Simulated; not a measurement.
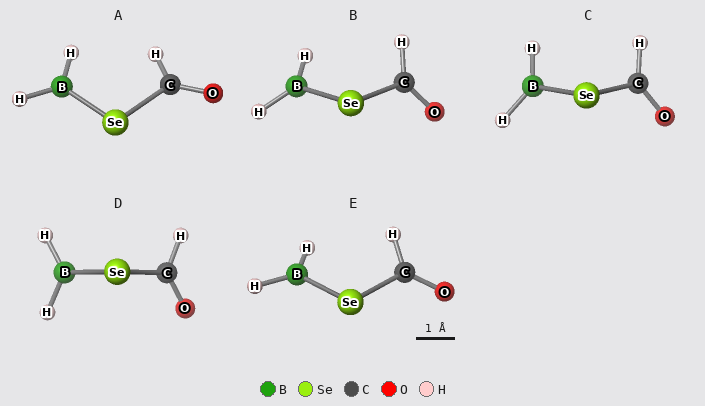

5 geometries from one relaxation of CH₃BOSe, in shuffled order. Style: ball-and-stick. Shown face on.

The run was meant to prepare an end point of a later path (torsion) calculation, from a guessed geometry; whether the relaxed structure still is that end point isn't judged here.

Computed with RKS PBE0/def2-SVP. Settings: no spin polarisation; force threshold 0.015 eV/Å; at most 40 steps.

> Put them in the order of the run, from the start to the converged end.

D, C, B, E, A. They are steps 0, 6, 8, 13, 20, at +31.4 kcal/mol, +17.8 kcal/mol, +7.76 kcal/mol, +1.80 kcal/mol relative to the last. The atom that moves furthest after the best rigid fit is an H atom (1.21 Å). By element the largest moves are H 1.21 Å, Se 1.18 Å, O 1.18 Å, C 0.10 Å, B 0.10 Å. Some distances before and after: B–Se 1.959 → 1.900 Å, C–Se 1.918 → 1.965 Å, C–O 1.144 → 1.185 Å, B–H 1.236 → 1.203 Å. Bond angles that change, for instance: H–B–H 115.1° → 122.9°, B–Se–C 89.4° → 97.1°, O–C–H 117.8° → 125.2°. Among other motions, groups turn about B–Se by about 90°, C–Se by about 85°. The energy falls by 31.4 kcal/mol in 16 accepted moves (20 points after the start). Largest force component: 3.7 eV/Å at the start, 0.0084 eV/Å at the end. The line search rejected the trial steps at points 2, 11, 16, 18 of the run, counted from 0. Cost: 72 s on 1 thread of Intel(R) Xeon(R) 6975P-C (Granite Rapids), on a shared host, peak memory 0.2 GiB.
